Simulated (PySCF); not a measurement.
## Single-point calculation of NSF$_{3}$

The run: single-point calculation of NSF$_{3}$. Method and program: RPA (PBE)/def2-SVPD, RKS (PySCF 2.14.0).

The geometry comes from this level: PBE0-D4/def2-TZVP.

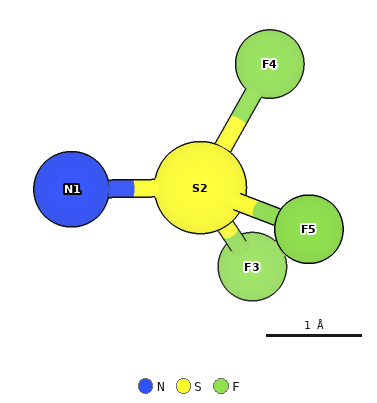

The structure (ball-and-stick view, seen at a tilt; atoms are numbered from 1 in the order of the input).

### The input (calc.py)
```python
from pyscf import gto, dft
from pyscf.gw.rpa import RPA

mol = gto.Mole()
mol.atom = '''
N     -0.660705    -0.007842     3.007272
S     -0.089460    -0.001058     0.407217
F      1.933889    -1.775020    -0.772860
F     -2.094988    -0.600196    -1.654909
F      0.911245     2.384097    -0.986720
'''
mol.unit = 'bohr'
mol.max_memory = 1860
mol.basis = 'def2-svpd'
mol.verbose = 3
mol.spin = 0
mol.charge = 0
mol.build()

mf = dft.RKS(mol)
mf.xc = 'pbe'
mf.conv_tol = 1e-10
mf.grids.level = 5
mf.kernel()
if not mf.converged:
    mf = mf.newton().run(mf.mo_coeff, mf.mo_occ)

rpa = RPA(mf, frozen=9)
rpa.kernel()
e_exx = mf.to_hf().energy_tot(mf.make_rdm1())
energy = e_exx + rpa.e_corr
print('E(%s) = %.9f' % ('PBE', energy))
```

Machine: 1 thread of Intel Xeon @ 2.50GHz (Skylake/Cascade Lake), 32 GiB of memory available, shared host.

Launched with:
```bash
OMP_NUM_THREADS=1 python calc.py
```

### Output
```
converged SCF energy = -751.458599709101
E(RPA) = -750.692211136325  E_corr = -1.34779410032603  E_hf = -749.344417035999
E(PBE) = -750.984639132
```

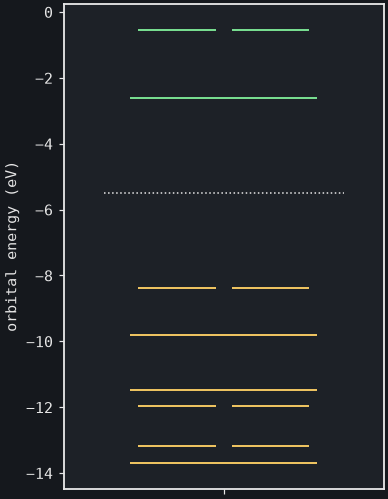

Orbital energies near the frontier (SCF reference); the dotted line parts filled from empty levels, and levels within 0.02 eV of each other stand side by side. Highest filled −8.38 eV, lowest empty −2.62 eV, 5.76 eV apart.

### Key numbers

| quantity | value |
| --- | --- |
| outcome | converged |
| total energy | −750.984639 hartree |
| SCF energy | −751.458600 hartree |
| correlation energy | −1.347794 hartree |
| basis functions | 116 |
| HOMO of the SCF reference | −8.38 eV |
| LUMO of the SCF reference | −2.62 eV |
| wall time | 26 s |
| peak memory | 0.63 GiB |
